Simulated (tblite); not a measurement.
C₈H₆FO (charge −1): molecular dynamics (part 1 of 2)

The run: molecular dynamics of C₈H₆FO, charge −1, SMILES C=Cc1cccc([O-])c1F. Method and program: GFN2-xTB Langevin dynamics, gas phase (tblite 0.8.0).

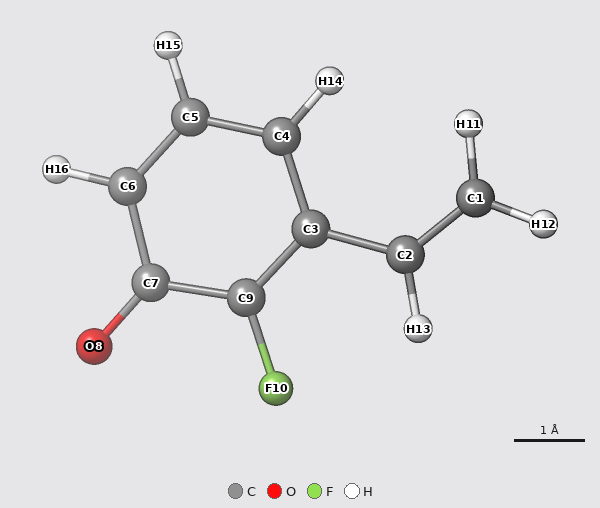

**Figure 1.** The structure as given in the input (ball-and-stick view, seen at a tilt; atoms are numbered from 1 in the order of the input). Bond lengths as drawn: C–C 1.33 to 1.45 Å, C–F 1.38 Å, C–H 1.08 to 1.09 Å and C–O 1.25 Å.

**The input**
```
{"job": {"kind": "md", "xc": "GFN2-xTB", "basis": "xTB", "temperature": 600, "steps": 2000, "every": 50}, "charge": -1, "multiplicity": 1}
C      2.861140     0.064627     0.194496
C      1.770428    -0.693888     0.256351
C      0.385935    -0.248724     0.220227
C      0.029360     1.103758     0.113818
C     -1.309029     1.452539     0.090738
C     -2.304048     0.507603     0.167831
C     -2.038842    -0.894895     0.275924
O     -2.937361    -1.766615     0.345462
C     -0.633703    -1.186203     0.296421
F     -0.269732    -2.514271     0.402671
H      2.819778     1.137541     0.106996
H      3.851165    -0.364043     0.229731
H      1.898022    -1.766872     0.343934
H      0.791950     1.865765     0.051580
H     -1.578377     2.502599     0.010453
H     -3.344284     0.810024     0.149439
```

The first line tells a small driver script what to run in tblite; the rest is the geometry in Å.

Run on 1 CPU thread, shared host.

Launch command:
```bash
OMP_NUM_THREADS=1 python <driver script> task.json out
```

**Output**
```
t/fs     T/K      E/eV
    0.0   487.9   -793.59179
   25.0   219.8   -792.96570
   50.0   301.7   -793.15123
   75.0   244.2   -792.97565
  100.0   303.6   -792.84671
  125.0   507.3   -793.32247
  150.0   604.9   -792.80144
  175.0   471.8   -792.42033
  200.0   631.7   -792.59687
  225.0   619.3   -792.88547
  250.0   571.5   -792.57293
  275.0   357.8   -792.41812
  300.0   652.3   -792.57184
  325.0   516.0   -792.25970
  350.0   806.0   -792.34173
  375.0   739.4   -792.00933
  400.0   905.9   -792.28829
  425.0   864.1   -791.98105
  450.0  1031.3   -792.14133
  475.0  1025.4   -791.81840
  500.0   950.8   -791.38310
  525.0   751.2   -791.28815
  550.0  1043.4   -791.98313
  575.0   904.8   -792.29988
  600.0   762.5   -791.81939
  625.0   927.7   -792.07012
  650.0   785.0   -791.64386
  675.0  1104.4   -792.38136
  700.0   558.0   -791.91932
  725.0   792.5   -791.73725
  750.0  1124.1   -792.58962
  775.0   841.2   -792.12790
  800.0   544.0   -791.68206
  825.0   608.3   -791.85679
  850.0   740.6   -792.13763
  875.0   544.1   -791.74839
  900.0   954.8   -792.35687
  925.0   846.9   -792.20941
  950.0  1008.7   -792.61430
  975.0   792.1   -792.53594
 1000.0   801.5   -792.32123
```

**Trajectory as extended XYZ (Å, eV, eV/Å), 30 of the 41 frames kept, from step=0 to step=40**
```
16
Properties=species:S:1:pos:R:3:forces:R:3 step=0 time_fs=0.0 energy=-793.59179 temperature=487.9
C     2.8611    0.0646    0.1945    0.0012  -0.0006   0.0005
C     1.7704   -0.6939    0.2564   -0.0004   0.0019  -0.0040
C     0.3859   -0.2487    0.2202   -0.0031   0.0059   0.0063
C     0.0294    1.1038    0.1138   -0.0009   0.0058  -0.0011
C    -1.3090    1.4525    0.0907   -0.0049   0.0010   0.0015
C    -2.3040    0.5076    0.1678   -0.0002  -0.0046   0.0021
C    -2.0388   -0.8949    0.2759   -0.0037  -0.0042   0.0005
O    -2.9374   -1.7666    0.3455    0.0010   0.0019   0.0009
C    -0.6337   -1.1862    0.2964   -0.0001  -0.0001   0.0004
F    -0.2697   -2.5143    0.4027   -0.0010  -0.0031  -0.0017
H     2.8198    1.1375    0.1070    0.0072   0.0015  -0.0006
H     3.8512   -0.3640    0.2297    0.0009  -0.0067   0.0005
H     1.8980   -1.7669    0.3439    0.0032  -0.0008  -0.0005
H     0.7920    1.8658    0.0516    0.0032   0.0025   0.0003
H    -1.5784    2.5026    0.0105   -0.0008   0.0028  -0.0021
H    -3.3443    0.8100    0.1494   -0.0015  -0.0031  -0.0031
16
Properties=species:S:1:pos:R:3:forces:R:3 step=1 time_fs=25.0 energy=-792.96570 temperature=219.8
C     2.8423    0.1501    0.2243   -0.4291  -2.3519   0.4653
C     1.7917   -0.6908    0.2763    0.0615   0.1992   0.0887
C     0.3982   -0.2543    0.1805   -0.5339  -1.6066  -0.1875
C     0.0691    1.0932    0.1948   -1.0474  -0.3957   0.0185
C    -1.2697    1.4414    0.2108   -1.4288  -0.1343  -0.8772
C    -2.2901    0.4819    0.0551   -1.1423   0.1663   0.7024
C    -2.0734   -0.9434    0.1279    1.5630   1.2475   0.4715
O    -2.9386   -1.7990    0.3593   -0.6217  -0.3570  -0.3636
C    -0.6563   -1.2090    0.1255    0.6236   1.4235   0.3643
F    -0.3047   -2.4566    0.4853    0.4595  -1.4564  -0.1112
H     2.8300    1.1752    0.0626   -0.2103   1.2870  -0.1831
H     3.7869   -0.3022    0.4390    0.6528   0.1028  -0.1731
H     2.0120   -1.7785    0.4188   -0.4319   1.0361  -0.0863
H     0.8386    1.7853    0.3725    0.5567   0.9409  -0.0438
H    -1.5456    2.5154    0.1836    0.1021  -0.6366   0.2659
H    -3.4235    0.6650    0.1929    1.8261   0.5352  -0.3508
16
Properties=species:S:1:pos:R:3:forces:R:3 step=3 time_fs=75.0 energy=-792.97565 temperature=244.2
C     2.8531    0.1960    0.5095   -0.7513  -0.1501  -1.2819
C     1.7680   -0.6167    0.3590    0.6749   0.3008   0.2109
C     0.3334   -0.2217    0.3521    1.4399   0.4820  -0.4456
C    -0.0196    1.1448    0.1603    0.9705  -0.4346   1.0783
C    -1.3593    1.4588    0.2019   -0.3505  -0.2832  -0.9078
C    -2.2985    0.4162    0.2347    1.0557   0.7146  -0.5785
C    -2.0172   -1.0067    0.1261   -0.7912   1.1737   0.9567
O    -2.9688   -1.8209   -0.0273    1.0318   0.0652  -0.0026
C    -0.6218   -1.2299    0.3724   -0.4275   0.3148  -0.9357
F    -0.1697   -2.5134    0.2554    0.2107  -0.6113   0.2800
H     2.8577    1.2958    0.3897   -0.5701  -0.7424   0.5467
H     3.8767   -0.1487    0.3724   -0.3180  -0.4356   0.2940
H     1.9473   -1.7255    0.2589   -0.1231   1.2499   0.3329
H     0.7809    1.9241    0.1773   -0.8310  -0.7702  -0.1626
H    -1.6170    2.5216   -0.0376   -0.2465  -0.9408   0.5720
H    -3.3053    0.7057    0.0790   -0.9743   0.0672   0.0429
16
Properties=species:S:1:pos:R:3:forces:R:3 step=4 time_fs=100.0 energy=-792.84671 temperature=303.6
C     2.8525    0.2288    0.4666   -1.5348  -0.5791   0.1145
C     1.8323   -0.6083    0.3441   -2.0646   1.1881  -0.4532
C     0.3724   -0.2238    0.3289    1.2402  -0.8654  -0.4370
C    -0.0719    1.0812    0.2974   -0.2338  -1.3746  -0.0290
C    -1.3939    1.3933    0.2366   -0.6866  -0.0761   0.9159
C    -2.3662    0.4253    0.2291   -0.3064   0.7358   0.4484
C    -2.0323   -0.9717    0.1969   -0.2297   0.5736  -1.3505
O    -2.9102   -1.8116   -0.1193    0.2508  -0.5409   0.6447
C    -0.6096   -1.1959    0.2588   -0.0888  -0.6412   0.2061
F    -0.1630   -2.5146    0.2533   -0.1969   0.0757   0.0169
H     2.7396    1.2535    0.5831   -0.4578   1.5848   0.3088
H     3.7927   -0.1068    0.6895    2.2386  -0.9221  -0.1140
H     1.9765   -1.6136    0.0626    0.3312  -1.0773   0.3262
H     0.5489    1.8750    0.2212    2.2973   2.0640   0.0193
H    -1.5215    2.4442    0.4348   -1.0187   0.3565  -0.4766
H    -3.4183    0.7541    0.2593    0.4600  -0.5018  -0.1406
16
Properties=species:S:1:pos:R:3:forces:R:3 step=6 time_fs=150.0 energy=-792.80144 temperature=604.9
C     2.8415    0.2144    0.3316    1.1464   0.4204  -1.8892
C     1.7592   -0.5781    0.3204    0.7803  -0.2642   0.5352
C     0.3746   -0.1798    0.5075    0.0152  -1.1272  -0.5438
C    -0.0954    1.1232    0.6653    0.0843   1.6576   1.1754
C    -1.4779    1.3747    0.5924    1.4488   0.9027  -0.4632
C    -2.3022    0.4167    0.0804   -1.9768   0.3144   0.5655
C    -2.0153   -0.9478   -0.0534    2.5929  -0.7873   0.7316
O    -2.8026   -1.8811   -0.2890   -0.1545   0.1277  -0.2006
C    -0.5413   -1.1863    0.2277   -2.5835   0.5051  -0.4987
F    -0.2164   -2.5137    0.1976    0.5955  -0.0289  -0.0223
H     2.7691    1.3285    0.4215    0.0134  -1.2288   0.0674
H     3.8339   -0.1097   -0.2162   -1.7639   0.3996   1.5631
H     1.8912   -1.6775    0.1834    0.0138   0.9776  -0.0501
H     0.6348    1.9073    1.0667   -1.1049  -0.9666  -0.7315
H    -1.9070    2.3993    0.7311    0.6327  -0.8404   0.0604
H    -3.3735    0.6686    0.0563    0.2605  -0.0617  -0.2991
16
Properties=species:S:1:pos:R:3:forces:R:3 step=7 time_fs=175.0 energy=-792.42033 temperature=471.8
C     2.8279    0.2907    0.1081    1.3648  -2.1018   2.2734
C     1.7923   -0.5347    0.4629    1.3740  -1.0863  -2.0730
C     0.3775   -0.2530    0.5659   -0.4636   0.1060   0.3479
C    -0.1587    0.9953    0.9274    0.2691   1.8690  -1.1069
C    -1.4559    1.3577    0.5053    0.4583   0.6443   0.8459
C    -2.3786    0.4535    0.0649    1.5485  -1.5185   0.1282
C    -1.9957   -0.9320    0.0162    1.0121   0.0320  -0.2324
O    -2.7179   -1.8786   -0.3475   -0.8396  -0.2455  -0.0859
C    -0.5846   -1.2043    0.2624   -0.9137   1.7037   0.4708
F    -0.2432   -2.4682    0.1055    0.7916  -1.9266  -0.4224
H     2.9624    1.3195    0.3709   -0.7309   0.4760  -0.2500
H     3.8967   -0.1913    0.2014   -1.8852   0.5953  -0.8185
H     2.0193   -1.6540    0.1635   -0.5082   1.8906   0.9638
H     0.5711    1.8219    1.1129   -0.7068  -0.6714   0.1241
H    -1.8100    2.4014    0.6049    0.5119  -0.3769  -0.0070
H    -3.2580    0.6784   -0.4520   -1.2825   0.6102  -0.1581
16
Properties=species:S:1:pos:R:3:forces:R:3 step=8 time_fs=200.0 energy=-792.59687 temperature=631.7
C     2.6621    0.3084    0.1306   -4.1220  -1.0728   0.1446
C     1.7267   -0.6245    0.5101    2.7901   0.5959   0.9830
C     0.3518   -0.2645    0.6514   -1.9701  -0.9836  -1.4295
C    -0.0335    1.1160    0.7966   -1.4040  -2.9526  -0.4644
C    -1.3589    1.4562    0.6085   -0.6249  -2.4839  -0.8540
C    -2.2529    0.4761    0.1170   -0.5861  -0.2343   0.2873
C    -1.9761   -0.9262   -0.0205   -0.1459  -1.3629  -0.2558
O    -2.7571   -1.8752   -0.4043    0.5109   1.9827   0.5159
C    -0.6164   -1.2496    0.3021    0.9380   1.2806  -0.0557
F    -0.2209   -2.5449    0.0124    0.2056   0.5148   0.3840
H     2.2030    1.1814   -0.3118    0.5968   0.2730   0.1225
H     3.6596    0.1318    0.0376    2.2353  -0.4122  -0.1925
H     2.0966   -1.6139    0.9028   -0.5849   0.8998  -0.5484
H     0.7268    1.5864    1.2817    1.3875   2.2160   0.9416
H    -1.7980    2.3979    0.7548    0.0098   1.2814   0.2272
H    -3.3195    0.6782   -0.1108    0.7637   0.4579   0.1943
16
Properties=species:S:1:pos:R:3:forces:R:3 step=10 time_fs=250.0 energy=-792.57293 temperature=571.5
C     2.8993    0.1105    0.1655    1.8098   0.9503   0.4721
C     1.8827   -0.4971    0.7160   -3.3901  -0.2505   0.1099
C     0.3513   -0.2387    0.5458    0.8722  -1.0285  -0.9883
C    -0.1186    1.0308    0.7579   -0.2479   2.4162   1.1548
C    -1.4729    1.3856    0.7128   -0.9177   0.1075   0.2968
C    -2.3975    0.4317    0.3760   -0.7684  -1.4014  -0.6748
C    -2.0667   -0.9569   -0.0602    0.4083   0.3457   0.0725
O    -2.9318   -1.7803   -0.5265    1.8207   1.4953   1.0565
C    -0.6067   -1.1780    0.1236   -0.1576  -0.9318  -0.2052
F    -0.0702   -2.5016   -0.1230   -0.6518   1.2874   0.1574
H     2.8330    0.9157   -0.5960    0.0880  -0.7694   0.7567
H     3.9142   -0.0767    0.6843   -1.3121   0.2967  -1.4220
H     2.0410   -1.2767    1.4338    0.2120  -0.3004   0.3328
H     0.4844    1.8266    1.2225    0.4137  -0.5037  -0.5093
H    -1.8766    2.4326    1.0150    1.0099  -1.6505  -0.4824
H    -3.4873    0.6530    0.3937    0.8111  -0.0629  -0.1275
16
Properties=species:S:1:pos:R:3:forces:R:3 step=11 time_fs=275.0 energy=-792.41812 temperature=357.8
C     2.8600    0.0360    0.2836    3.7838  -1.0314  -0.6048
C     1.8025   -0.5461    0.7176   -3.2267  -1.5550   0.7743
C     0.4037   -0.1522    0.4341   -0.3873  -0.3833   0.8072
C    -0.1268    1.0587    0.8273   -1.0977   0.0368   0.0994
C    -1.5264    1.2020    0.8748    0.4442   2.3467   0.2285
C    -2.4224    0.3996    0.3003    0.1258  -2.1120  -0.9327
C    -1.9244   -0.9533   -0.1063   -4.1916   2.1408  -0.4707
O    -2.8085   -1.7443   -0.5656    1.3984  -0.1350   0.2857
C    -0.5796   -1.0747    0.0978    1.7918  -2.1582  -0.2303
F    -0.1714   -2.4026   -0.1353    0.6929   0.1111   0.0308
H     2.9041    0.8189   -0.4591    0.1214  -0.0355   0.3624
H     3.7909   -0.6125    0.5379   -0.8169   1.9309  -0.6070
H     1.8972   -1.4496    1.3703   -0.1973   0.7382  -0.5729
H     0.3990    1.9452    1.0522    0.9980   0.3905   0.4638
H    -1.8806    2.1545    1.3073    0.1192  -0.0995  -0.2447
H    -3.4647    0.6454    0.0680    0.4420  -0.1850   0.6111
16
Properties=species:S:1:pos:R:3:forces:R:3 step=12 time_fs=300.0 energy=-792.57184 temperature=652.3
C     2.7974    0.0095    0.1921   -3.2538  -2.0329   1.4478
C     1.7056   -0.7502    0.5635    1.2897   2.3486  -0.1793
C     0.2897   -0.1806    0.5083    1.9965   0.3876   0.7815
C    -0.0856    1.1458    0.9210   -2.0559  -1.3315  -0.5987
C    -1.5047    1.4295    0.8422    1.4994  -3.1389  -1.0339
C    -2.3875    0.5034    0.3062    1.6742  -2.4047  -0.1887
C    -1.9510   -0.9034   -0.1221   -2.3193   0.6366   0.1723
O    -2.7457   -1.8267   -0.4909    0.2002   1.3369   0.2721
C    -0.5981   -1.1374    0.0553    1.0882   0.2373   0.3055
F    -0.0690   -2.4290   -0.1201   -0.5641   0.6075  -0.1666
H     2.6232    1.0201    0.0146   -0.0954   1.3306  -0.5866
H     3.7875   -0.3113    0.2656    1.1077  -0.5861  -0.0265
H     1.8564   -1.7841    0.9101   -0.2874   0.6175  -0.4183
H     0.5288    1.8518    1.4641    0.3049  -0.3239  -0.3541
H    -1.9744    2.2457    1.2633   -0.2627   1.9122   0.7671
H    -3.4497    0.5798    0.4139   -0.3224   0.4034  -0.1935
16
Properties=species:S:1:pos:R:3:forces:R:3 step=14 time_fs=350.0 energy=-792.34173 temperature=806.0
C     2.7269    0.3306    0.1278    0.9243  -0.0248  -2.1389
C     1.8341   -0.5279    0.5881   -1.4584   0.1580  -0.2306
C     0.3988   -0.2032    0.5513   -1.0157  -1.6265   0.3275
C    -0.1274    1.0399    0.7744   -0.5386   2.1585   0.0456
C    -1.5085    1.3402    0.6662    0.5875   1.7594   0.5625
C    -2.4002    0.4284    0.3034    0.0056  -4.0674  -0.3820
C    -2.0196   -1.0430    0.0467    1.1819   2.1517   0.9125
O    -2.8709   -1.8579   -0.3603    1.0066   0.2691   0.3957
C    -0.5526   -1.2477    0.4056   -1.4682  -0.5680  -2.5839
F    -0.0175   -2.4551   -0.2452   -0.4087   1.0331   1.2288
H     2.3584    1.2088   -0.4998    0.8795  -1.0060   1.3269
H     3.7624   -0.0650   -0.0825   -0.9501   0.9948   0.4824
H     2.0513   -1.5370    0.9115    0.2702   0.1681   0.1912
H     0.5121    1.9149    0.8812    0.2206  -0.2794   0.3245
H    -1.9813    2.3766    0.8708    1.4019  -1.1848  -0.2735
H    -3.4297    0.6629    0.1823   -0.6387   0.0642  -0.1889
16
Properties=species:S:1:pos:R:3:forces:R:3 step=15 time_fs=375.0 energy=-792.00933 temperature=739.4
C     2.6420    0.4037    0.0384    2.9256   3.0262  -0.1547
C     1.8016   -0.3933    0.5939   -0.9046  -3.1180   1.6733
C     0.3873   -0.2383    0.5143   -1.1470  -2.2001  -1.6209
C    -0.0958    0.9953    0.6740   -1.5460   3.2342   0.4633
C    -1.4444    1.3223    0.5334   -0.2167   2.1659   0.9097
C    -2.2866    0.3264    0.3778   -5.3667  -0.6598  -1.1226
C    -1.9321   -1.0009    0.0953   -0.6294   0.2908   0.0357
O    -2.7185   -1.9226   -0.1187   -1.4123  -1.1523  -0.2860
C    -0.5671   -1.1529    0.0630    2.4142  -1.8891   0.6416
F    -0.2325   -2.5128   -0.1390    0.7998   0.6326  -0.0712
H     2.2624    1.3401   -0.5193    0.9934  -1.6191   0.8380
H     3.7299    0.3538    0.4417   -1.5531   0.2862  -1.4491
H     2.0936   -1.2979    1.1764    0.2238   0.6507  -0.4476
H     0.4882    1.7308    1.1251    1.3039   1.2529   0.3339
H    -2.0004    2.3030    0.6821    1.6858  -0.6173  -0.0051
H    -3.4777    0.5249    0.3038    2.4295  -0.2837   0.2617
16
Properties=species:S:1:pos:R:3:forces:R:3 step=17 time_fs=425.0 energy=-791.98105 temperature=864.1
C     2.8678    0.3100   -0.0161   -2.9117   0.5027  -0.7274
C     1.7806   -0.3940    0.3162    2.1571  -2.7016   1.5994
C     0.4066   -0.2082    0.4407   -3.2743  -1.3144  -0.9767
C    -0.1434    1.0413    0.5952    0.1962   2.9371   1.2086
C    -1.5317    1.3299    0.6134    1.5051  -0.8994  -0.9577
C    -2.3812    0.3646    0.1335    0.5025   0.9851   0.9841
C    -2.0136   -0.9503    0.1594    2.0068  -3.9633   0.6454
O    -2.9027   -1.8484    0.1759    0.5192  -0.1904  -0.4360
C    -0.5252   -1.3083    0.3466   -1.2743   3.3654  -0.8964
F    -0.0769   -2.4845   -0.1265    0.2244  -0.9488   0.1757
H     2.7221    1.1681   -0.6270    0.0794   0.9274  -0.0022
H     3.7691   -0.1497   -0.1110    2.2932  -0.9949   0.1662
H     1.9861   -1.4102    0.7808    0.3487   0.7503  -0.5966
H     0.6927    1.8079    0.8397   -1.7924  -0.6087  -0.2387
H    -2.0117    2.2340    0.8638    0.3116   1.3338   0.1468
H    -3.4316    0.4271    0.0327   -0.8914   0.8195  -0.0945
16
Properties=species:S:1:pos:R:3:forces:R:3 step=18 time_fs=450.0 energy=-792.14133 temperature=1031.3
C     2.8051    0.0418   -0.1578    1.4229   2.8390   1.1237
C     1.7493   -0.6394    0.2343   -0.5139   1.4279  -0.2910
C     0.4087   -0.0811    0.4147   -1.7963  -2.7998   0.1221
C    -0.1377    1.1919    0.7169    1.3221  -0.1286  -0.6900
C    -1.4906    1.4624    0.4300    1.9086   0.7592   0.8740
C    -2.3391    0.4198    0.3172    1.2935  -1.7642   0.0974
C    -2.0207   -0.9813    0.3409    1.3389  -1.8009  -0.6523
O    -2.9197   -1.9119    0.2460    2.3064   2.0929   0.3361
C    -0.4888   -1.1914    0.2774   -3.2125   1.3856   0.2440
F    -0.0881   -2.4587   -0.1449   -0.1061   0.7107   0.3185
H     2.8072    1.2155   -0.0558   -0.0880  -2.1772  -0.4485
H     3.8224   -0.3538   -0.1788   -0.4427  -0.0730  -0.4137
H     1.7456   -1.6989    0.1611    0.3866  -0.5575   0.2270
H     0.6443    1.9345    0.9689   -0.8424  -0.0143  -0.2647
H    -1.8264    2.5196    0.3757    0.1307  -0.7756   0.1002
H    -3.2614    0.5135   -0.0836   -3.1078   0.8759  -0.6828
16
Properties=species:S:1:pos:R:3:forces:R:3 step=19 time_fs=475.0 energy=-791.81840 temperature=1025.4
C     2.7468    0.0793   -0.1158    1.8506  -1.0493  -1.3673
C     1.6783   -0.6798    0.1934    1.0612  -0.9070  -0.1157
C     0.3402   -0.1925    0.4635    1.3803  -1.3741  -1.6839
C     0.0513    1.1648    0.4390   -0.9194  -2.4403   0.2184
C    -1.2841    1.3453    0.4437   -0.1950   4.6683   0.5550
C    -2.3006    0.4641    0.3947   -3.1338   0.0987   1.1810
C    -2.1020   -0.8851    0.3226    2.6968  -4.0336  -1.0154
O    -2.7614   -1.9770    0.3108   -0.7230   1.9236   0.1978
C    -0.6409   -1.1037    0.1404   -1.0331   1.1235   1.1958
F    -0.2498   -2.3656   -0.0061    0.0557  -1.6168  -0.1873
H     2.9807    1.1847   -0.2581   -1.1378  -1.5708   0.5998
H     3.6458   -0.5151   -0.5460   -1.1248   0.9316   0.9169
H     1.7510   -1.8738    0.1387    0.2920   2.7351   0.1372
H     0.8045    1.8536    0.4159    1.2583   1.7088   0.2087
H    -1.4736    2.4503    0.5805   -0.8492  -0.7738  -0.2753
H    -3.3326    0.7138    0.7183    0.5212   0.5760  -0.5656
```

Cost: the tblite run behind this (16 atoms in its input) needed 45 s of wall time on one thread (processor not recorded).
